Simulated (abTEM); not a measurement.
# MgPd along [001]: contrast against defocus

MgPd in the cubic space group Pm3̄m, with a = 3.193 Å. Simulated picture (abTEM, multislice) for a parallel beam of 100 keV electrons through 13 Å of crystal, with a spherical aberration of −15 µm and a 35 mrad aperture. Underfocus counts as positive. On the right, the intensity at the marked columns in five pictures at separate settings of the focus.

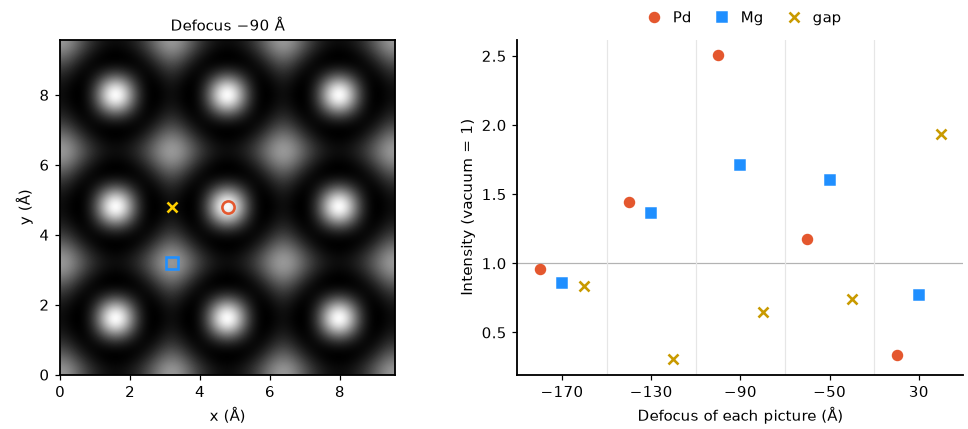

The Pd column is dark at a defocus of 30 Å (0.34 of the vacuum level) and bright at −90 Å (2.51). Whether atoms look dark or bright is a matter of focus, which is why such pictures are read beside a simulation. In the picture shown, the darkest of these places is the gap between the columns (0.65) and the brightest the Pd column (2.51). The structure is taken as given: this run doesn't tell whether it is the form that the compound takes at room conditions.

The run (abTEM, HRTEM image, MgPd) took 6.8 s on 1 thread of Intel Xeon at 2.80GHz (Skylake/Cascade Lake), shared host.
